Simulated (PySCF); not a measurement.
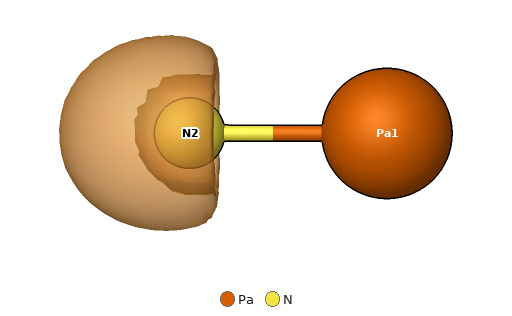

PaN (triplet). Isosurface of the electron localisation function at 0.8 (orange), seen from one side. Only the valence region is drawn (cores and ρ < 0.01 e/Å³ removed).

All numbers below come from PySCF, PBE0/ANO-RCC-VDZP, spin-free X2C-1e, Gaussian nucleus, at a bond length of 1.774 Å.

Describe the localisation domains.

Answer. The surface consists of one lobe on N, pointing away from the bonds (non-bonding electrons).

Values along some short contacts:
Pa–N (1.77 Å): the ELF peaks at about 0.80 in the valence shell of N, 0.6 Å from its nucleus, and is about 0.55 at the midpoint.
